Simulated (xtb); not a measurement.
**Run report: C₂H₂F₂HfO, energy and gradient calculation**

System: C₂H₂F₂HfO.
Method: GFN-FF (xtb 6.7.1).

The geometry comes from this level: GFN2-xTB.

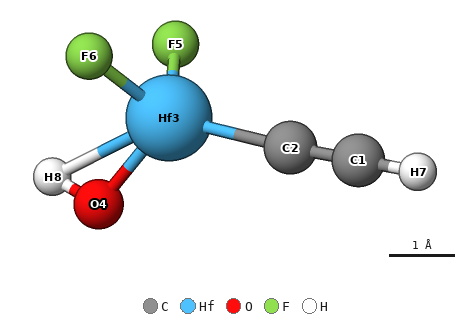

**Figure 1.** The input geometry (ball-and-stick view, seen at a tilt; atoms are numbered from 1 in the order of the input). Sticks mark near contacts. Bond lengths as drawn: C–C 1.21 Å, C–H 1.06 Å, C–Hf 2.18 Å, F–Hf 1.88 Å, Hf–O 1.87 Å, H–Hf 2.36 Å and H–O 0.97 Å.

**The input (input.xyz)**
```
8
C2H2F2HfO
C      2.40028000    -0.98852000    -0.77341000
C      1.33912000    -0.52926000    -0.41911000
Hf    -0.52017000     0.39081000     0.23922000
O     -2.12779000    -0.56634000     0.31592000
F     -1.11247000     1.87504000    -0.74962000
F     -0.46600000     1.15841000     1.95002000
H      3.32564000    -1.39346000    -1.08473000
H     -2.83861000     0.05332000     0.52171000
```

Run as:
```bash
xtb input.xyz -u 0 --grad --gfnff > input.out
```

**Output**
```
* xtb version 6.7.1
   ID    Z sym.   atoms
    1    6 C      1, 2
    2   72 Hf     3
    3    8 O      4
    4    9 F      5, 6
    5    1 H      7, 8

           -------------------------------------------------
          |                Calculation Setup                |
           -------------------------------------------------

          program call               : xtb input.xyz -u 0 --grad --gfnff
          coordinate file            : input.xyz
          omp threads                :                     1

          ==================== Thresholds ====================
          CN  :   150.00000
          rep :   500.00000
          disp:  2500.00000
          HB1 :   250.00000
          HB2 :   450.00000

          Pauling EN used:
          Z : 1  EN :  2.20
          Z : 6  EN :  2.55
          Z : 8  EN :  3.44
          Z : 9  EN :  3.98
          Z :72  EN :  1.30
          electric field strengths (au): 0.000

           -------------------------------------------------
          |           Force Field Initialization            |
           -------------------------------------------------

          distances ...
          ----------------------------------------
          generating topology and atomic info file ...
          pair mat ...
          computing topology distances matrix with Floyd-Warshall algo ...
          making topology EEQ charges ...
          #fragments for EEQ constrain: 1
          ----------------------------------------
          generating topology and atomic info file ...
          pair mat ...
          computing topology distances matrix with Floyd-Warshall algo ...
          making topology EEQ charges ...
          #fragments for EEQ constrain: 1
          rings ...
          # BATM   22
          # H in HB   2

  atom   neighbors  erfCN metchar sp-hybrid imet pi  qest     coordinates
    1  C       2    1.94   0.00         1    0    1  -0.005    4.535872   -1.868032   -1.461533
    2  C       2    1.92   0.00         1    0    1   0.006    2.530570   -1.000156   -0.792003
    3  Hf      4    3.68   0.19         3    2    0   0.490   -0.982979    0.738524    0.452060
    4  O       2    1.92   0.00         3    0    0  -0.400   -4.020940   -1.070227    0.597002
    5  F       1    0.98   0.00         0    0    0  -0.235   -2.102264    3.543312   -1.416576
    6  F       1    0.98   0.00         0    0    0  -0.235   -0.880612    2.189078    3.685004
    7  H       1    0.98   0.00         0    0    0   0.105    6.284549   -2.633258   -2.049843
    8  H       1    1.27   0.05         0    0    0   0.275   -5.364195    0.100760    0.985889

          #atoms :   8
          #bonds :   7
          #angl  :   9
          #tors  :   3
          #nmol  :   1
          #optfrag :   1
           -------------------------------------------------
          |                   G F N - F F                   |
          |          A general generic force-field          |
          |                  Version 1.0.3                  |
           -------------------------------------------------
          Number of HB bonds (bound hydrogen)     13
          Number of HB bonds (unbound hydrogen)   7
          Number of XB bonds                      0

 E+G (total)                   0 d,  0 h,  0 min,  0.000 sec
 distance/D3 list               ...        0 min,  0.000 sec (  1.106%)
 non bonded repulsion           ...        0 min,  0.000 sec (  6.307%)
 dCN                            ...        0 min,  0.000 sec (  9.273%)
 EEQ energy and q               ...        0 min,  0.000 sec ( 11.160%)
 D3                             ...        0 min,  0.000 sec (  9.776%)
 EEQ gradient                   ...        0 min,  0.000 sec (  2.535%)
 bonds                          ...        0 min,  0.000 sec (  8.751%)
 bend and torsion               ...        0 min,  0.000 sec ( 11.329%)
 bonded ATM                     ...        0 min,  0.000 sec (  3.051%)
 HB/XB (incl list setup)        ...        0 min,  0.000 sec ( 27.306%)

         :::::::::::::::::::::::::::::::::::::::::::::::::::::
         ::                     SUMMARY                     ::
         :::::::::::::::::::::::::::::::::::::::::::::::::::::
         :: total energy              -1.526481180592 Eh    ::
         :: gradient norm              0.098946757686 Eh/a0 ::
         ::.................................................::
         :: bond energy               -1.390135442327 Eh    ::
         :: angle energy               0.003157977956 Eh    ::
         :: torsion energy             0.000170642886 Eh    ::
         :: repulsion energy           0.064932900574 Eh    ::
         :: electrostat energy        -0.202221523693 Eh    ::
         :: dispersion energy         -0.002687421288 Eh    ::
         :: HB energy                 -0.000000004477 Eh    ::
         :: XB energy                  0.000000000000 Eh    ::
         :: bonded atm energy          0.000301689777 Eh    ::
         :: external energy            0.000000000000 Eh    ::
         :: add. restraining           0.000000000000 Eh    ::
         :: total charge               0.000000000000 e     ::
         :::::::::::::::::::::::::::::::::::::::::::::::::::::

           -------------------------------------------------
          |                Property Printout                |
           -------------------------------------------------

molecular dipole:
                 x           y           z       tot (Debye)
 q only:        0.911      -0.952      -0.515       3.595

           -------------------------------------------------
          | TOTAL ENERGY               -1.526481180592 Eh   |
          | GRADIENT NORM               0.098946757686 Eh/α |
           -------------------------------------------------
########################################################################
[WARNING] Runtime exception occurred
-1- gfnff_setup: Could not read topology file.
########################################################################

------------------------------------------------------------------------
------------------------------------------------------------------------
 total:
 *  cpu-time:     0 d,  0 h,  0 min,  0.003 sec
 * ratio c/w:     0.980 speedup
 SCF:
 *  cpu-time:     0 d,  0 h,  0 min,  0.000 sec
 * ratio c/w:     0.995 speedup
```

**Standard error**
```
normal termination of xtb
```

**Results in brief**

| quantity | value |
| --- | --- |
| outcome | converged |
| total energy | −1.526481 hartree |
| dispersion energy | −0.002687 hartree |
| largest force | 3.539 eV/Å |
| dipole moment | 3.60 D |
| hardware | 1 thread of Arm Neoverse V1, 24 GiB of memory available, shared host |
| peak memory | 0.072 GiB |
